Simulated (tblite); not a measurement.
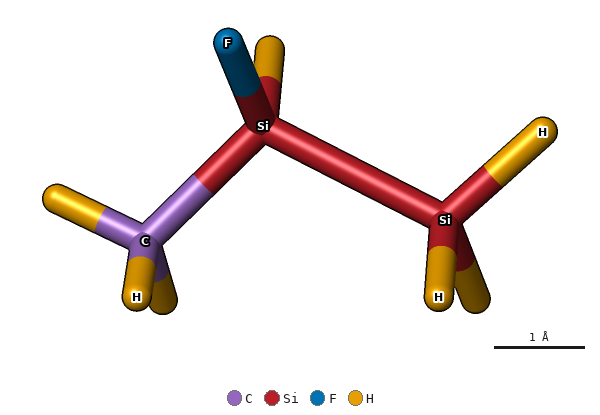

Figure 1. The starting structure (stick view, seen at a tilt). Bond lengths as drawn: C–H 1.09 to 1.11 Å, C–Si 1.84 Å, F–Si 1.61 Å, H–Si 1.48 to 1.50 Å and Si–Si 2.31 Å.

Geometry relaxation, with input and output: CH7FSi2 (part 1 of 2)

The run: geometry relaxation of CH7FSi2. Method and program: GFN2-xTB geometry optimisation, gas phase (tblite 0.8.0).

It belongs to a series of runs on one base structure; here: terminal Ge group replaced by H.

### The program's output
```
step      E/eV     max force
  0    -379.43231    1.525
  1    -379.48484    0.562
  2    -379.50065    0.286
  3    -379.51054    0.259
  4    -379.51612    0.226
  5    -379.52291    0.236
  6    -379.52935    0.296
  7    -379.53577    0.307
  8    -379.53993    0.174
  9    -379.54221    0.115
 10    -379.54352    0.086
 11    -379.54432    0.072
 12    -379.54484    0.063
 13    -379.54531    0.056
 14    -379.54577    0.063
 15    -379.54613    0.049
 16    -379.54635    0.036
 17    -379.54652    0.046
 18    -379.54678    0.060
 19    -379.54717    0.082
 20    -379.54762    0.075
 21    -379.54795    0.043
 22    -379.54815    0.040
 23    -379.54835    0.046
 24    -379.54858    0.052
 25    -379.54879    0.045
 26    -379.54891    0.031
 27    -379.54900    0.034
 28    -379.54913    0.055
 29    -379.54932    0.066
 30    -379.54951    0.051
 31    -379.54963    0.023
 32    -379.54967    0.020
 33    -379.54970    0.019
 34    -379.54977    0.032
 35    -379.54988    0.040
 36    -379.55000    0.032
 37    -379.55006    0.017
 38    -379.55008    0.014
 39    -379.55010    0.013
 40    -379.55013    0.018
 41    -379.55018    0.019
 42    -379.55021    0.019
 43    -379.55024    0.019
 44    -379.55026    0.018
 45    -379.55029    0.015
 46    -379.55032    0.012
 47    -379.55033    0.007
```

### Trajectory as extended XYZ (Å, eV, eV/Å), 42 of the 48 frames kept, from step=0 to step=47
```
11
Properties=species:S:1:pos:R:3:forces:R:3 step=0 energy=-379.43231
C    -1.5453   -0.6136   -0.2017   -1.4490  -0.4660  -0.0920
Si   -0.3828    0.7667    0.1700    1.2690   0.6730  -0.3950
F    -0.6821    1.2831    1.6683   -0.1330   0.1530   0.0530
Si    1.7888   -0.0080    0.0143    0.1760  -0.2300   0.2890
H    -1.4057   -0.9986   -1.2066    0.0110  -0.0220   0.0070
H    -2.5956   -0.2679   -0.1312    0.4490  -0.2920  -0.0410
H    -1.4335   -1.4426    0.4930   -0.0220  -0.0100  -0.0240
H    -0.5882    1.8942   -0.7637   -0.2000  -0.0450   0.3510
H     2.0611   -0.5127   -1.3554   -0.0040   0.1090   0.3290
H     2.0135   -1.1519    0.9631    0.0340   0.4240  -0.3930
H     2.7751    1.0540    0.3239   -0.1290  -0.2940  -0.0840
11
Properties=species:S:1:pos:R:3:forces:R:3 step=1 energy=-379.48484
C    -1.5660   -0.6203   -0.2030   -0.1480  -0.0050  -0.0120
Si   -0.3646    0.7764    0.1644    0.5130   0.0390  -0.2260
F    -0.6840    1.2853    1.6690   -0.0630   0.1100  -0.1110
Si    1.7913   -0.0113    0.0184    0.2040  -0.1600   0.1730
H    -1.4055   -0.9989   -1.2065   -0.0560  -0.0560  -0.0190
H    -2.5892   -0.2721   -0.1318   -0.1810  -0.1060  -0.0050
H    -1.4338   -1.4427    0.4926   -0.0670  -0.0530   0.0080
H    -0.5910    1.8935   -0.7587   -0.1910   0.0910   0.2390
H     2.0611   -0.5111   -1.3507    0.0020   0.0900   0.2850
H     2.0140   -1.1459    0.9575    0.0550   0.2870  -0.2720
H     2.7733    1.0498    0.3227   -0.0670  -0.2360  -0.0610
11
Properties=species:S:1:pos:R:3:forces:R:3 step=2 energy=-379.50065
C    -1.5723   -0.6214   -0.2034    0.1910   0.0950   0.0090
Si   -0.3515    0.7787    0.1590    0.1400  -0.1310  -0.0640
F    -0.6856    1.2878    1.6670   -0.0080   0.0680  -0.2300
Si    1.7958   -0.0150    0.0225    0.1540  -0.0520   0.0580
H    -1.4066   -1.0001   -1.2068   -0.0810  -0.0550  -0.0050
H    -2.5918   -0.2748   -0.1320   -0.2650  -0.0500   0.0050
H    -1.4352   -1.4438    0.4927   -0.0770  -0.0260  -0.0070
H    -0.5953    1.8952   -0.7531   -0.1710   0.1400   0.1810
H     2.0611   -0.5091   -1.3443    0.0190   0.0570   0.2070
H     2.0151   -1.1392    0.9512    0.0870   0.1120  -0.1220
H     2.7717    1.0445    0.3213    0.0120  -0.1580  -0.0320
11
Properties=species:S:1:pos:R:3:forces:R:3 step=3 energy=-379.51054
C    -1.5738   -0.6208   -0.2036    0.1860   0.1240   0.0160
Si   -0.3397    0.7781    0.1544   -0.1180  -0.1690  -0.0010
F    -0.6867    1.2908    1.6606    0.0270   0.0480  -0.2530
Si    1.8017   -0.0183    0.0262    0.0560   0.0620  -0.0370
H    -1.4090   -1.0020   -1.2071   -0.0870  -0.0460   0.0110
H    -2.5981   -0.2779   -0.1320   -0.1330  -0.0440   0.0030
H    -1.4376   -1.4449    0.4925   -0.0690   0.0080  -0.0220
H    -0.6016    1.8992   -0.7456   -0.1380   0.1390   0.1520
H     2.0615   -0.5066   -1.3359    0.0440   0.0110   0.0870
H     2.0178   -1.1328    0.9448    0.1220  -0.0770   0.0410
H     2.7710    1.0377    0.3197    0.1090  -0.0550   0.0030
11
Properties=species:S:1:pos:R:3:forces:R:3 step=5 energy=-379.52291
C    -1.5725   -0.6158   -0.2036   -0.1210  -0.0710  -0.0320
Si   -0.3315    0.7708    0.1466   -0.1840   0.0040  -0.0890
F    -0.6867    1.2979    1.6400    0.0220   0.0640  -0.0690
Si    1.8105   -0.0182    0.0292   -0.0690   0.0630   0.0110
H    -1.4169   -1.0065   -1.2062   -0.0650  -0.0140   0.0240
H    -2.6083   -0.2850   -0.1322    0.1060  -0.0190  -0.0010
H    -1.4443   -1.4449    0.4906   -0.0260   0.0490  -0.0230
H    -0.6173    1.9112   -0.7267   -0.0790   0.0630   0.1240
H     2.0654   -0.5038   -1.3227    0.0840  -0.0590  -0.1140
H     2.0288   -1.1309    0.9406    0.1250  -0.1580   0.1230
H     2.7783    1.0278    0.3186    0.2070   0.0780   0.0450
11
Properties=species:S:1:pos:R:3:forces:R:3 step=6 energy=-379.52935
C    -1.5736   -0.6142   -0.2044   -0.2390  -0.1650  -0.0570
Si   -0.3319    0.7661    0.1399   -0.1240   0.1050  -0.1230
F    -0.6862    1.3037    1.6260    0.0060   0.0730   0.0580
Si    1.8139   -0.0166    0.0311   -0.0670   0.0090   0.0630
H    -1.4232   -1.0096   -1.2052   -0.0470  -0.0160  -0.0110
H    -2.6123   -0.2894   -0.1322    0.1370   0.0180   0.0000
H    -1.4490   -1.4438    0.4890    0.0030   0.0290   0.0080
H    -0.6284    1.9200   -0.7126   -0.0550   0.0330   0.0810
H     2.0698   -0.5036   -1.3179    0.0910  -0.0720  -0.1590
H     2.0384   -1.1339    0.9412    0.1010  -0.1040   0.0910
H     2.7878    1.0240    0.3190    0.1920   0.0900   0.0510
11
Properties=species:S:1:pos:R:3:forces:R:3 step=7 energy=-379.53577
C    -1.5777   -0.6152   -0.2062   -0.2360  -0.1860  -0.0650
Si   -0.3350    0.7624    0.1308   -0.0440   0.1550  -0.0980
F    -0.6854    1.3112    1.6119   -0.0050   0.0630   0.1490
Si    1.8168   -0.0148    0.0344   -0.0130  -0.0420   0.0730
H    -1.4309   -1.0133   -1.2046   -0.0350  -0.0380  -0.0690
H    -2.6151   -0.2935   -0.1323    0.0780   0.0630   0.0020
H    -1.4539   -1.4423    0.4876    0.0280  -0.0170   0.0500
H    -0.6416    1.9303   -0.6961   -0.0400   0.0250   0.0110
H     2.0762   -0.5048   -1.3154    0.0810  -0.0580  -0.1300
H     2.0506   -1.1387    0.9434    0.0640  -0.0170   0.0360
H     2.8015    1.0213    0.3204    0.1230   0.0520   0.0420
11
Properties=species:S:1:pos:R:3:forces:R:3 step=8 energy=-379.53993
C    -1.5831   -0.6185   -0.2084   -0.1160  -0.1200  -0.0490
Si   -0.3389    0.7621    0.1235   -0.0010   0.1150  -0.0230
F    -0.6848    1.3172    1.6049   -0.0040   0.0340   0.1450
Si    1.8187   -0.0142    0.0374    0.0400  -0.0530   0.0330
H    -1.4369   -1.0167   -1.2056   -0.0370  -0.0610  -0.0990
H    -2.6165   -0.2948   -0.1322   -0.0150   0.0830   0.0030
H    -1.4567   -1.4417    0.4877    0.0310  -0.0480   0.0650
H    -0.6512    1.9380   -0.6852   -0.0400   0.0400  -0.0470
H     2.0819   -0.5065   -1.3160    0.0610  -0.0280  -0.0540
H     2.0600   -1.1425    0.9458    0.0360   0.0430  -0.0030
H     2.8128    1.0203    0.3222    0.0440  -0.0060   0.0280
11
Properties=species:S:1:pos:R:3:forces:R:3 step=9 energy=-379.54221
C    -1.5873   -0.6223   -0.2105    0.0010  -0.0360  -0.0260
Si   -0.3417    0.7638    0.1198    0.0090   0.0420   0.0420
F    -0.6845    1.3207    1.6043    0.0040   0.0040   0.0900
Si    1.8203   -0.0146    0.0393    0.0550  -0.0320  -0.0140
H    -1.4406   -1.0196   -1.2081   -0.0470  -0.0660  -0.0810
H    -2.6175   -0.2936   -0.1321   -0.0600   0.0700   0.0010
H    -1.4575   -1.4424    0.4890    0.0180  -0.0450   0.0450
H    -0.6565    1.9426   -0.6810   -0.0430   0.0510  -0.0690
H     2.0860   -0.5081   -1.3176    0.0450  -0.0050   0.0100
H     2.0653   -1.1439    0.9473    0.0220   0.0600  -0.0150
H     2.8194    1.0200    0.3237   -0.0050  -0.0450   0.0170
11
Properties=species:S:1:pos:R:3:forces:R:3 step=10 energy=-379.54352
C    -1.5898   -0.6251   -0.2121    0.0550   0.0220  -0.0090
Si   -0.3432    0.7657    0.1188    0.0030  -0.0080   0.0620
F    -0.6842    1.3226    1.6060    0.0110  -0.0170   0.0380
Si    1.8219   -0.0154    0.0399    0.0360  -0.0010  -0.0420
H    -1.4434   -1.0224   -1.2110   -0.0550  -0.0550  -0.0360
H    -2.6189   -0.2916   -0.1320   -0.0450   0.0410  -0.0020
H    -1.4574   -1.4435    0.4905    0.0000  -0.0200   0.0090
H    -0.6600    1.9459   -0.6805   -0.0390   0.0370  -0.0600
H     2.0891   -0.5090   -1.3185    0.0370   0.0060   0.0390
H     2.0685   -1.1436    0.9479    0.0190   0.0530  -0.0100
H     2.8228    1.0192    0.3249   -0.0220  -0.0570   0.0120
11
Properties=species:S:1:pos:R:3:forces:R:3 step=11 energy=-379.54432
C    -1.5909   -0.6267   -0.2133    0.0560   0.0450   0.0010
Si   -0.3438    0.7670    0.1192   -0.0050  -0.0220   0.0450
F    -0.6838    1.3234    1.6080    0.0150  -0.0290   0.0070
Si    1.8235   -0.0160    0.0396    0.0010   0.0200  -0.0450
H    -1.4462   -1.0251   -1.2134   -0.0560  -0.0350   0.0090
H    -2.6202   -0.2896   -0.1320   -0.0040   0.0120  -0.0050
H    -1.4574   -1.4445    0.4916   -0.0130   0.0090  -0.0230
H    -0.6629    1.9484   -0.6812   -0.0290   0.0050  -0.0340
H     2.0918   -0.5096   -1.3184    0.0340   0.0060   0.0360
H     2.0708   -1.1423    0.9481    0.0180   0.0370  -0.0010
H     2.8245    1.0175    0.3258   -0.0170  -0.0480   0.0110
11
Properties=species:S:1:pos:R:3:forces:R:3 step=13 energy=-379.54531
C    -1.5906   -0.6264   -0.2148   -0.0060   0.0230   0.0020
Si   -0.3442    0.7680    0.1207   -0.0040   0.0050  -0.0240
F    -0.6826    1.3229    1.6104    0.0140  -0.0340  -0.0040
Si    1.8249   -0.0155    0.0374   -0.0460   0.0210  -0.0050
H    -1.4528   -1.0300   -1.2151   -0.0340   0.0020   0.0440
H    -2.6211   -0.2871   -0.1324    0.0480  -0.0060  -0.0020
H    -1.4583   -1.4448    0.4912   -0.0170   0.0330  -0.0370
H    -0.6682    1.9512   -0.6827   -0.0080  -0.0510   0.0120
H     2.0971   -0.5100   -1.3166    0.0340  -0.0060  -0.0060
H     2.0749   -1.1387    0.9482    0.0100   0.0200   0.0060
H     2.8263    1.0131    0.3277    0.0090  -0.0070   0.0130
11
Properties=species:S:1:pos:R:3:forces:R:3 step=14 energy=-379.54577
C    -1.5902   -0.6255   -0.2155   -0.0340   0.0020   0.0000
Si   -0.3446    0.7685    0.1210    0.0040   0.0150  -0.0460
F    -0.6815    1.3218    1.6113    0.0120  -0.0340  -0.0040
Si    1.8245   -0.0147    0.0361   -0.0430   0.0090   0.0160
H    -1.4573   -1.0326   -1.2148   -0.0140   0.0160   0.0320
H    -2.6205   -0.2859   -0.1326    0.0410   0.0020   0.0050
H    -1.4593   -1.4441    0.4899   -0.0110   0.0280  -0.0190
H    -0.6713    1.9514   -0.6831   -0.0020  -0.0590   0.0230
H     2.1009   -0.5104   -1.3156    0.0300  -0.0100  -0.0220
H     2.0774   -1.1362    0.9484    0.0020   0.0170   0.0040
H     2.8274    1.0104    0.3290    0.0160   0.0130   0.0130
11
Properties=species:S:1:pos:R:3:forces:R:3 step=15 energy=-379.54613
C    -1.5902   -0.6245   -0.2161   -0.0400  -0.0110  -0.0010
Si   -0.3451    0.7689    0.1205    0.0090   0.0090  -0.0450
F    -0.6804    1.3201    1.6119    0.0110  -0.0330  -0.0070
Si    1.8235   -0.0138    0.0352   -0.0180   0.0000   0.0200
H    -1.4613   -1.0345   -1.2140    0.0040   0.0220   0.0070
H    -2.6195   -0.2848   -0.1327    0.0120   0.0160   0.0120
H    -1.4604   -1.4430    0.4886   -0.0040   0.0140   0.0050
H    -0.6740    1.9505   -0.6831   -0.0030  -0.0460   0.0170
H     2.1046   -0.5108   -1.3152    0.0230  -0.0070  -0.0220
H     2.0795   -1.1339    0.9487   -0.0060   0.0150   0.0030
H     2.8286    1.0084    0.3303    0.0130   0.0220   0.0100
11
Properties=species:S:1:pos:R:3:forces:R:3 step=16 energy=-379.54635
C    -1.5906   -0.6239   -0.2164   -0.0270  -0.0110   0.0000
Si   -0.3453    0.7691    0.1195    0.0100  -0.0100  -0.0270
F    -0.6795    1.3184    1.6120    0.0110  -0.0320  -0.0110
Si    1.8226   -0.0132    0.0349    0.0100  -0.0030   0.0090
H    -1.4635   -1.0352   -1.2135    0.0110   0.0200  -0.0130
H    -2.6188   -0.2838   -0.1325   -0.0150   0.0260   0.0150
H    -1.4611   -1.4421    0.4879   -0.0010   0.0020   0.0210
H    -0.6756    1.9492   -0.6829   -0.0070  -0.0220   0.0040
H     2.1072   -0.5112   -1.3153    0.0160  -0.0010  -0.0090
H     2.0806   -1.1323    0.9490   -0.0110   0.0110   0.0050
H     2.8295    1.0077    0.3312    0.0040   0.0200   0.0070
11
Properties=species:S:1:pos:R:3:forces:R:3 step=17 energy=-379.54652
C    -1.5913   -0.6237   -0.2166   -0.0090  -0.0050   0.0020
Si   -0.3453    0.7689    0.1183    0.0070  -0.0290  -0.0070
F    -0.6786    1.3166    1.6118    0.0120  -0.0310  -0.0140
Si    1.8221   -0.0128    0.0349    0.0330  -0.0010  -0.0060
H    -1.4648   -1.0352   -1.2133    0.0100   0.0160  -0.0220
H    -2.6186   -0.2826   -0.1320   -0.0320   0.0290   0.0160
H    -1.4616   -1.4414    0.4879   -0.0010  -0.0040   0.0260
H    -0.6768    1.9478   -0.6827   -0.0110   0.0010  -0.0100
H     2.1092   -0.5115   -1.3155    0.0110   0.0040   0.0040
H     2.0810   -1.1309    0.9493   -0.0130   0.0050   0.0080
H     2.8301    1.0076    0.3320   -0.0050   0.0160   0.0040
11
Properties=species:S:1:pos:R:3:forces:R:3 step=18 energy=-379.54678
C    -1.5928   -0.6236   -0.2168    0.0110   0.0030   0.0040
Si   -0.3450    0.7681    0.1164    0.0030  -0.0480   0.0150
F    -0.6771    1.3132    1.6113    0.0120  -0.0270  -0.0160
Si    1.8222   -0.0123    0.0347    0.0550   0.0020  -0.0250
H    -1.4666   -1.0349   -1.2135    0.0030   0.0100  -0.0250
H    -2.6189   -0.2803   -0.1310   -0.0410   0.0250   0.0140
H    -1.4624   -1.4404    0.4883   -0.0060  -0.0090   0.0250
H    -0.6788    1.9457   -0.6826   -0.0150   0.0260  -0.0260
H     2.1125   -0.5118   -1.3158    0.0060   0.0100   0.0190
H     2.0814   -1.1289    0.9499   -0.0140  -0.0040   0.0130
H     2.8310    1.0078    0.3332   -0.0140   0.0120   0.0000
11
Properties=species:S:1:pos:R:3:forces:R:3 step=19 energy=-379.54717
C    -1.5952   -0.6233   -0.2171    0.0280   0.0120   0.0070
Si   -0.3445    0.7661    0.1134   -0.0010  -0.0570   0.0340
F    -0.6743    1.3071    1.6102    0.0130  -0.0210  -0.0130
Si    1.8232   -0.0113    0.0339    0.0710   0.0050  -0.0400
H    -1.4696   -1.0343   -1.2141   -0.0100   0.0030  -0.0180
H    -2.6199   -0.2761   -0.1292   -0.0370   0.0120   0.0080
H    -1.4639   -1.4389    0.4894   -0.0150  -0.0120   0.0150
H    -0.6824    1.9427   -0.6830   -0.0140   0.0470  -0.0380
H     2.1181   -0.5121   -1.3158    0.0010   0.0150   0.0300
H     2.0818   -1.1256    0.9512   -0.0140  -0.0160   0.0190
H     2.8321    1.0084    0.3353   -0.0210   0.0120  -0.0040
11
Properties=species:S:1:pos:R:3:forces:R:3 step=21 energy=-379.54795
C    -1.6003   -0.6226   -0.2177    0.0180   0.0100   0.0070
Si   -0.3428    0.7600    0.1077    0.0070  -0.0080   0.0140
F    -0.6676    1.2927    1.6079    0.0120  -0.0030   0.0060
Si    1.8286   -0.0092    0.0307    0.0410  -0.0010  -0.0130
H    -1.4774   -1.0330   -1.2159   -0.0360  -0.0080   0.0130
H    -2.6230   -0.2666   -0.1249    0.0050  -0.0220  -0.0050
H    -1.4684   -1.4361    0.4919   -0.0330  -0.0100  -0.0160
H    -0.6911    1.9381   -0.6854    0.0050   0.0290  -0.0210
H     2.1311   -0.5122   -1.3149    0.0050   0.0080   0.0090
H     2.0823   -1.1189    0.9549   -0.0120  -0.0250   0.0150
H     2.8339    1.0104    0.3397   -0.0120   0.0290  -0.0080
11
Properties=species:S:1:pos:R:3:forces:R:3 step=22 energy=-379.54815
C    -1.6011   -0.6223   -0.2177    0.0010   0.0030   0.0040
Si   -0.3422    0.7584    0.1067    0.0140   0.0190  -0.0070
F    -0.6657    1.2893    1.6076    0.0110   0.0020   0.0110
Si    1.8311   -0.0087    0.0296    0.0120  -0.0050   0.0120
H    -1.4801   -1.0328   -1.2161   -0.0350  -0.0090   0.0170
H    -2.6237   -0.2648   -0.1240    0.0150  -0.0240  -0.0060
H    -1.4702   -1.4358    0.4922   -0.0320  -0.0100  -0.0190
H    -0.6930    1.9377   -0.6865    0.0150   0.0060  -0.0030
H     2.1343   -0.5120   -1.3144    0.0110   0.0020  -0.0080
H     2.0821   -1.1179    0.9561   -0.0100  -0.0180   0.0070
H     2.8340    1.0117    0.3405   -0.0030   0.0360  -0.0070
11
Properties=species:S:1:pos:R:3:forces:R:3 step=23 energy=-379.54835
C    -1.6016   -0.6220   -0.2175   -0.0130  -0.0050   0.0010
Si   -0.3414    0.7574    0.1059    0.0190   0.0360  -0.0210
F    -0.6640    1.2866    1.6076    0.0110   0.0050   0.0110
Si    1.8334   -0.0085    0.0289   -0.0130  -0.0080   0.0310
H    -1.4829   -1.0329   -1.2160   -0.0280  -0.0090   0.0130
H    -2.6240   -0.2639   -0.1234    0.0160  -0.0180  -0.0040
H    -1.4724   -1.4358    0.4921   -0.0250  -0.0110  -0.0170
H    -0.6941    1.9377   -0.6877    0.0220  -0.0140   0.0120
H     2.1369   -0.5118   -1.3142    0.0160  -0.0030  -0.0190
H     2.0816   -1.1176    0.9573   -0.0070  -0.0090  -0.0020
H     2.8339    1.0135    0.3410    0.0020   0.0370  -0.0060
11
Properties=species:S:1:pos:R:3:forces:R:3 step=24 energy=-379.54858
C    -1.6023   -0.6215   -0.2173   -0.0220  -0.0110  -0.0020
Si   -0.3401    0.7567    0.1047    0.0180   0.0370  -0.0260
F    -0.6615    1.2833    1.6076    0.0120   0.0080   0.0070
Si    1.8362   -0.0083    0.0286   -0.0320  -0.0060   0.0400
H    -1.4870   -1.0332   -1.2156   -0.0170  -0.0100   0.0040
H    -2.6243   -0.2631   -0.1227    0.0100  -0.0040   0.0000
H    -1.4756   -1.4361    0.4917   -0.0130  -0.0120  -0.0100
H    -0.6952    1.9376   -0.6889    0.0280  -0.0270   0.0230
H     2.1406   -0.5116   -1.3142    0.0190  -0.0050  -0.0190
H     2.0809   -1.1175    0.9588   -0.0030   0.0010  -0.0100
H     2.8337    1.0165    0.3414    0.0030   0.0300  -0.0060
11
Properties=species:S:1:pos:R:3:forces:R:3 step=25 energy=-379.54879
C    -1.6033   -0.6212   -0.2172   -0.0210  -0.0120  -0.0050
Si   -0.3387    0.7562    0.1029    0.0080   0.0180  -0.0160
F    -0.6587    1.2798    1.6076    0.0130   0.0100  -0.0010
Si    1.8385   -0.0081    0.0287   -0.0340  -0.0010   0.0290
H    -1.4916   -1.0336   -1.2153   -0.0070  -0.0100  -0.0060
H    -2.6246   -0.2621   -0.1219   -0.0020   0.0100   0.0040
H    -1.4791   -1.4366    0.4912   -0.0010  -0.0120  -0.0030
H    -0.6959    1.9369   -0.6897    0.0290  -0.0250   0.0240
H     2.1449   -0.5114   -1.3144    0.0170  -0.0010  -0.0060
H     2.0801   -1.1172    0.9601    0.0020   0.0060  -0.0140
H     2.8337    1.0200    0.3418   -0.0040   0.0160  -0.0070
```

Timing: the GFN2-xTB geometry optimisation behind this (11 atoms in its input) took 0.35 s (wall time) on one thread of Arm Neoverse N1, with a peak memory of 0.18 GiB. The host was shared, so the time is rough.
